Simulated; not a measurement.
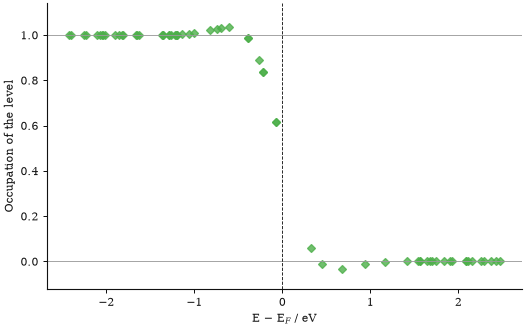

Occupations of the one-electron levels of the k mesh against their energy, from a run on In2SbAs, space group R3m, 4 atoms in the cell, with the program.

> Which smearing scheme was used (Fermi-Dirac, Gaussian, Methfessel-Paxton or cold), and about what width?

Methfessel-Paxton smearing with a width of 0.5 eV. The occupations overshoot on both sides, up to 1.035 below the Fermi level and down to −0.033 above it; for the first-order scheme these extremes (±0.035) lie 1.22 widths, here 0.61 eV, from the Fermi level.

> Is that width safe?

It is wide: energies, forces and moments pick up smearing errors, and small gaps get partly filled, so it should be reduced or extrapolated to zero width.

Cost: the run behind this (4 atoms in its input) took 4.7 s on 4 threads of Arm Neoverse V1, with a peak memory of 0.71 GiB. The host was shared, and the program was a development build.
